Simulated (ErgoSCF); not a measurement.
# UHFLYP/STO-6G run of [SiH5]− (SMILES [H][Si-]([H])([H])([H])[H])

Aim: the vertical ionisation energy of [SiH5]− at UHFLYP/STO-6G, from 2 runs. 

Program for the calculation: ErgoSCF 3.8.

7 further runs of the same task are left out: 2 that didn't finish, 5 set aside as unsound or not needed.

**1. The molecule**

[SiH5]−: 6 atoms, total charge -1, spin state singlet. SMILES: `[H][Si-]([H])([H])([H])[H]`. Geometry: relaxed at GFN2-xTB.

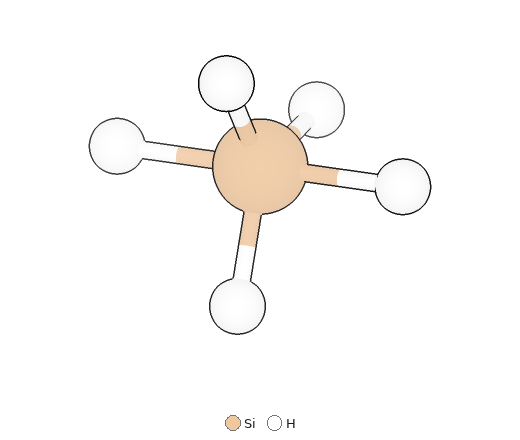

The structure, seen from a chosen angle (silicon light orange, hydrogen white).

**2. The energy at UHFLYP/STO-6G**

File ergo.in:

```
set_nthreads("env")
molecule_inline Angstrom
Si -0.000240 0.000230 0.001470
H  -0.019890 -0.007790 1.639910
H  0.021790 0.007860 -1.642440
H  1.490630 0.011850 0.019200
H  -0.757550 1.285100 -0.002620
H  -0.734730 -1.297250 -0.015520
EOF
scf.use_diagonalization = 1
charge = -1
XC.type = "GC2"
scf.max_number_of_iterations = 100
scf.force_unrestricted = 1
basis = "STO-6G"
scf.output_mulliken_pop = 1
tmpdir = "."
scf.starting_guess_disturbance = 0.02
run "Combine hf=1 lyp=1"
```

Run with:

```bash
$ ergo ergo.in
```

The log of the run (excerpt; [...] marks lines left out):

```text
[...]
INDF Weighted mixed functional:
[...]
INSC Energy   1 =       -249.87869081804
[...]
INDE E_LUMO =          0.75670998755
[...]
INSC Energy  12 =       -291.20834641549  ( diff     -0.000000000002558 )
[...]
RESC CONVERGED after  12 iterations.
RESC FINAL ENERGY:       -291.20834641549
RESC FINAL <S2> =          0.00000000000
[...]
INSC SCF: dipole_moment_x [atomic units] =      -0.00159215
INSC SCF: dipole_moment_y [atomic units] =       0.00037658
INSC SCF: dipole_moment_z [atomic units] =       0.01050595
[...]
```

It took 11 s on 1 thread of Intel Xeon at 2.50GHz (Skylake/Cascade Lake), shared host; peak memory 0.27 GiB.

**3. Doublet neutral SiH5, same level**

File job.ego:

```
set_nthreads("env")
molecule_inline Angstrom
Si      -0.000240       0.000230       0.001470
H       -0.019890      -0.007790       1.639910
H        0.021790       0.007860      -1.642440
H        1.490630       0.011850       0.019200
H       -0.757550       1.285100      -0.002620
H       -0.734730      -1.297250      -0.015520
EOF
XC.type = "GC2"
basis = "STO-6G"
scf.use_diagonalization = 1
spin_polarization = 1
scf.max_number_of_iterations = 100
scf.starting_guess_disturbance = 0.02
scf.output_mulliken_pop = 1
tmpdir = "."
run "Combine hf=1 lyp=1"
```

Run with:

```bash
$ ergo job.ego
```

The log of the run (excerpt; [...] marks lines left out):

```text
[...]
INDF Weighted mixed functional:
[...]
INSC Energy   1 =       -241.47876297288
[...]
INDE E_LUMO =          0.09397103320
[...]
INSC Energy  12 =       -291.28496386734  ( diff      0.000000000085265 )
[...]
RESC CONVERGED after  12 iterations.
RESC FINAL ENERGY:       -291.28496386734
RESC FINAL <S2> =          0.81776245432
[...]
INSC SCF: dipole_moment_x [atomic units] =       0.00042725
INSC SCF: dipole_moment_y [atomic units] =       0.00084655
INSC SCF: dipole_moment_z [atomic units] =      -0.00843031
[...]
```

Run time: 12 s. Hardware: 1 thread of Intel Xeon at 2.50GHz (Skylake/Cascade Lake), shared host; peak memory 0.27 GiB.

**4. Results**

Level: UHFLYP/STO-6G.

```
                                           quantity          value
                      singlet [SiH5]−: total energy  -291.20835 Eh
                 doublet neutral SiH5: total energy  -291.28496 Eh
                doublet neutral SiH5: dipole moment         0.02 D
                         doublet neutral SiH5: ⟨S²⟩          0.818
vertical detachment energy (to the doublet neutral)      -2.085 eV
```

**Reading.** The species is unbound against losing an electron at this level, by 2.08 eV (−48 kcal/mol); missing correlation or diffuse functions can give that sign where the real anion is bound. In a minimal basis such a difference can be off by several eV, whatever the method. Mulliken charges (doublet neutral SiH5) run from -0.12 on H6 to +0.53 on Si1; they depend strongly on the basis.
